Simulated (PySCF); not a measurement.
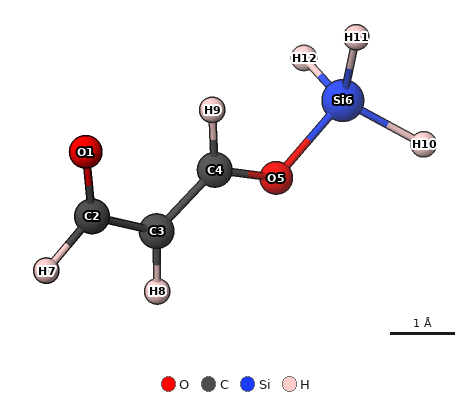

The structure (ball-and-stick view, seen at a tilt; atoms are numbered from 1 in the order of the input). Bond lengths as drawn: C–C 1.35 to 1.46 Å, C–H 1.09 to 1.12 Å, C–O 1.21 to 1.33 Å, H–Si 1.48 to 1.49 Å and O–Si 1.69 Å.

# C₃H₆O₂Si: one change and its effect

System: C₃H₆O₂Si.
Method of the first run: GIAO PBE0/6-31G* NMR shielding, non-relativistic, gas phase (PySCF 2.14.0).

The geometry comes from this level: PBE0-D3(BJ)/def2-SVP. Text and figures count atoms from 1; the logs count them from 0 in places.

Input file, the first run:
```
{"job": {"kind": "nmr", "xc": "PBE0", "basis": "6-31G*", "pop": true}, "charge": 0, "multiplicity": 1}
O     -2.822184     0.407319    -0.976838
C     -2.466875    -0.696341    -0.626303
C     -1.140215    -1.025972    -0.100623
C     -0.219643    -0.051166     0.020301
O      1.004286    -0.251437     0.500310
Si     2.296862     0.839083     0.487586
H     -3.170951    -1.564527    -0.692329
H     -0.907341    -2.053925     0.186835
H     -0.488405     0.972973    -0.279876
H      3.113589     0.521308     1.685432
H      1.748481     2.225432     0.544743
H      3.089271     0.648245    -0.758929
```

The first line tells a small driver script what to run in PySCF; the rest is the geometry in Å.

Launched with:
```bash
OMP_NUM_THREADS=1 python <driver script> task.json out
```

Hardware: 1 CPU thread, shared host.

Output (the first run):
```
coarse grid: 10776 points
cycle   1  E = -557.2958577973  dE =  8.099e-01  |g| = 9.105e-01  |ddm| = 3.303e+00
cycle   2  E = -556.8123177868  dE =  4.835e-01  |g| = 1.778e+00  |ddm| = 2.764e+00
cycle   3  E = -557.4558477313  dE = -6.435e-01  |g| = 2.180e-01  |ddm| = 2.136e+00
cycle   4  E = -557.4646277797  dE = -8.780e-03  |g| = 9.853e-02  |ddm| = 2.707e-01
cycle   5  E = -557.4664014171  dE = -1.774e-03  |g| = 2.276e-02  |ddm| = 8.487e-02
cycle   6  E = -557.4665137938  dE = -1.124e-04  |g| = 7.364e-03  |ddm| = 2.627e-02
cycle   7  E = -557.4665241953  dE = -1.040e-05  |g| = 3.009e-03  |ddm| = 8.237e-03
cycle   8  E = -557.4665262819  dE = -2.087e-06  |g| = 8.729e-04  |ddm| = 3.130e-03
final grid: 100200 points
cycle   9  E = -557.4058788862  dE =  1.808e-06  |g| = 1.085e-02  |ddm| = 1.581e-02
cycle  10  E = -557.4058168254  dE =  6.206e-05  |g| = 2.077e-02  |ddm| = 2.572e-02
cycle  11  E = -557.4059023133  dE = -8.549e-05  |g| = 1.760e-03  |ddm| = 1.804e-02
cycle  12  E = -557.4059029529  dE = -6.397e-07  |g| = 2.555e-04  |ddm| = 1.530e-03
cycle  13  E = -557.4059029654  dE = -1.251e-08  |g| = 7.140e-05  |ddm| = 2.585e-04
cycle  14  E = -557.4059029663  dE = -9.009e-10  |g| = 3.313e-05  |ddm| = 9.027e-05
cycle  15  E = -557.4059029666  dE = -2.572e-10  |g| = 9.575e-06  |ddm| = 4.003e-05
converged SCF energy = -557.4059029666

GIAO shielding tensors (ppm)
atom      isotropic    diamagn.    paramagn.     s11        s22        s33       span
  0 O     -222.370     401.056    -623.425   -755.230   -313.690    401.811   1157.041
  1 C       17.925     244.981    -227.056    -64.514      5.156    113.133    177.646
  2 C       89.177     260.149    -170.972      6.643    109.289    151.598    144.956
  3 C       42.088     256.689    -214.601    -43.404     48.562    121.106    164.511
  4 O      222.881     392.515    -169.634     99.168    222.189    347.285    248.118
  5 Si     409.179     880.503    -471.324    364.914    381.904    480.718    115.804
  6 H       22.528      24.520      -1.992     20.878     21.898     24.809      3.931
  7 H       26.625      31.519      -4.894     22.784     26.392     30.700      7.915
  8 H       24.353      32.590      -8.236     20.903     23.894     28.263      7.360
  9 H       26.667      28.542      -1.875     23.588     25.317     31.095      7.507
 10 H       26.582      29.267      -2.685     23.801     25.413     30.532      6.732
 11 H       26.729      28.790      -2.062     23.658     25.214     31.314      7.656
```

The second run used a changed input.

The two runs side by side:

| quantity | the first run | the second run |
| --- | --- | --- |
| outcome | converged | converged |
| total energy (hartree) | −557.405903 | −557.542106 |
| HOMO (eV) | −6.93 | −7.18 |
| LUMO (eV) | −1.09 | −1.44 |
| dipole moment (D) | 3.37 | 3.40 |
| shielding of O1 (ppm) | −222.4 | −263.4 |
| shielding of C2 (ppm) | 17.9 | −2.2 |
| shielding of C3 (ppm) | 89.2 | 74.0 |
| shielding of C4 (ppm) | 42.1 | 22.8 |
| shielding of O5 (ppm) | 222.9 | 207.4 |
| shielding of Si6 (ppm) | 409.2 | 376.6 |
| shielding of H8 (ppm) | 26.6 | 25.5 |
| SCF iterations | 15 | 15 |
| basis functions | 100 | 268 |
| wall time (shared host) | 14 s | 53 s |

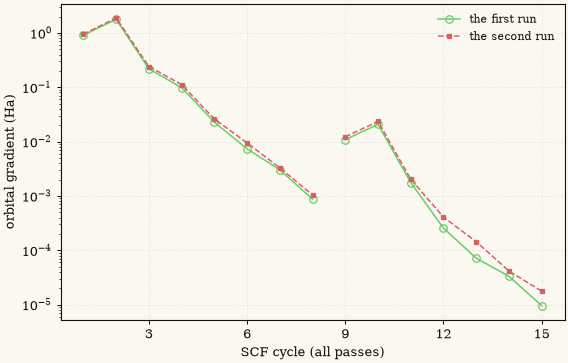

Convergence of the two runs: orbital gradient against the SCF cycle. A break in a curve parts two SCF passes (coarse and final grid). The first run takes 15 cycles in all, and the second run takes 15.

What was changed in the input?

The change (lines with − go, lines with + come):
```diff
-"basis": "6-31G*"
+"basis": "cc-pVTZ"
```

The total energy of the second run is 85.5 kcal/mol lower, which measures the change of settings and not a stability. The HOMO goes from −6.93 to −7.18 eV. The LUMO goes from −1.09 to −1.44 eV. Of all shieldings, the largest change is that of O1, by −41.1 ppm. The number of SCF iterations is the same. The basis functions go from 100 to 268.

Output (the second run):
```
coarse grid: 10776 points
cycle   1  E = -557.3807302361  dE =  7.963e-01  |g| = 9.471e-01  |ddm| = 6.686e+00
cycle   2  E = -556.8574400064  dE =  5.233e-01  |g| = 1.880e+00  |ddm| = 4.838e+00
cycle   3  E = -557.5388254566  dE = -6.814e-01  |g| = 2.402e-01  |ddm| = 3.774e+00
cycle   4  E = -557.5484935911  dE = -9.668e-03  |g| = 1.119e-01  |ddm| = 4.315e-01
cycle   5  E = -557.5505832143  dE = -2.090e-03  |g| = 2.607e-02  |ddm| = 1.499e-01
cycle   6  E = -557.5507128911  dE = -1.297e-04  |g| = 9.440e-03  |ddm| = 4.429e-02
cycle   7  E = -557.5507303328  dE = -1.744e-05  |g| = 3.283e-03  |ddm| = 1.631e-02
cycle   8  E = -557.5507326814  dE = -2.349e-06  |g| = 1.041e-03  |ddm| = 5.525e-03
final grid: 100200 points
cycle   9  E = -557.5420795318  dE = -2.485e-05  |g| = 1.220e-02  |ddm| = 8.092e-02
cycle  10  E = -557.5420047181  dE =  7.481e-05  |g| = 2.352e-02  |ddm| = 4.388e-02
cycle  11  E = -557.5421054333  dE = -1.007e-04  |g| = 2.029e-03  |ddm| = 3.168e-02
cycle  12  E = -557.5421061834  dE = -7.501e-07  |g| = 4.070e-04  |ddm| = 3.042e-03
cycle  13  E = -557.5421062089  dE = -2.554e-08  |g| = 1.437e-04  |ddm| = 5.656e-04
cycle  14  E = -557.5421062131  dE = -4.152e-09  |g| = 4.154e-05  |ddm| = 2.364e-04
cycle  15  E = -557.5421062134  dE = -3.258e-10  |g| = 1.766e-05  |ddm| = 8.084e-05
converged SCF energy = -557.5421062134

GIAO shielding tensors (ppm)
atom      isotropic    diamagn.    paramagn.     s11        s22        s33       span
  0 O     -263.421     409.118    -672.539   -815.662   -365.822    391.221   1206.883
  1 C       -2.164     238.675    -240.839    -93.911    -14.402    101.821    195.732
  2 C       74.011     258.627    -184.616    -18.916     99.049    141.899    160.815
  3 C       22.766     254.432    -231.666    -71.820     29.083    111.035    182.855
  4 O      207.442     384.027    -176.584     72.860    209.670    339.798    266.938
  5 Si     376.613     884.796    -508.184    329.940    341.515    458.382    128.443
  6 H       21.551      26.392      -4.842     19.831     21.416     23.406      3.575
  7 H       25.463      31.770      -6.306     21.286     25.638     29.466      8.181
  8 H       23.442      32.846      -9.404     20.739     22.182     27.404      6.664
  9 H       26.211      28.457      -2.246     23.288     24.805     30.538      7.250
 10 H       26.094      29.659      -3.565     23.495     24.777     30.008      6.513
 11 H       26.235      29.099      -2.865     23.430     24.533     30.741      7.312
```

Hardware used for the timed runs behind this: one thread of Arm Neoverse N1. The machines were shared with other jobs.
